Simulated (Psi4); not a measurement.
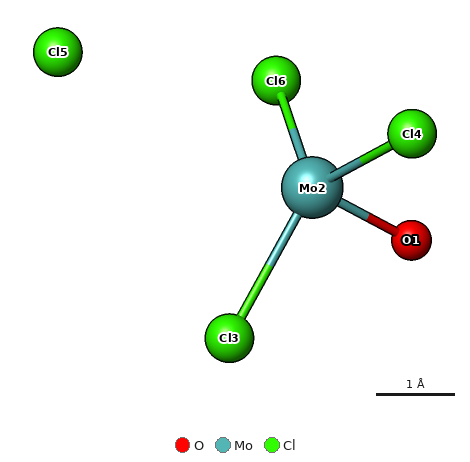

Fig. 1: The structure (ball-and-stick view, seen at a tilt; atoms are numbered from 1 in the order of the input). Sticks mark near contacts. Bond lengths as drawn: Cl–Mo 2.23 Å and Mo–O 1.67 Å.

Single-point calculation of MoCl4O

- system: MoCl4O
- method: TPSSh/def2-SVP, RKS (Psi4 1.11)

A bond length was changed on purpose from its optimised value. The run did not end well.

## File result.json
```
{
 "driver": "energy",
 "model": {
  "method": "tpssh",
  "basis": "def2-SVP"
 }
}
```

This output came from the following input.

## The input (cl4moo.json)
```
{
  "schema_name": "qcschema_input",
  "schema_version": 1,
  "molecule": {
    "schema_name": "qcschema_molecule",
    "schema_version": 2,
    "symbols": ["O", "Mo", "Cl", "Cl", "Cl", "Cl"],
    "geometry": [-2.48631077, -5.96813872, 2.84002404, -1.37696595, -3.30744213, 1.57182884, 2.6391556, -4.45962704, 2.16427687, -3.24324057, -4.05639728, -2.13793031, 1.46501018, 3.51842438, -1.67223754, -3.31312264, -0.89530122, 4.44300312],
    "molecular_charge": 0,
    "molecular_multiplicity": 1,
    "fix_symmetry": "c1",
    "fix_com": true,
    "fix_orientation": true
  },
  "driver": "energy",
  "model": {
    "method": "tpssh",
    "basis": "def2-SVP"
  },
  "keywords": {
    "puream": true,
    "e_convergence": 1e-09,
    "d_convergence": 1e-08,
    "scf_type": "pk",
    "dft_radial_points": 99,
    "dft_spherical_points": 590
  }
}
```

Command:
```bash
psi4 --qcschema cl4moo.json -n 1 --memory 1600MB
```

## Outcome

| quantity | value |
| --- | --- |
| outcome | stopped at the time limit |
| hardware | 1 thread of Intel Xeon @ 2.50GHz (Skylake/Cascade Lake), 96 GiB of memory available, shared host |
| wall time | 2.1 min |
| peak memory | 0.7 GiB |

## Diagnosis

The run was cut off by its time limit, so the output is incomplete.
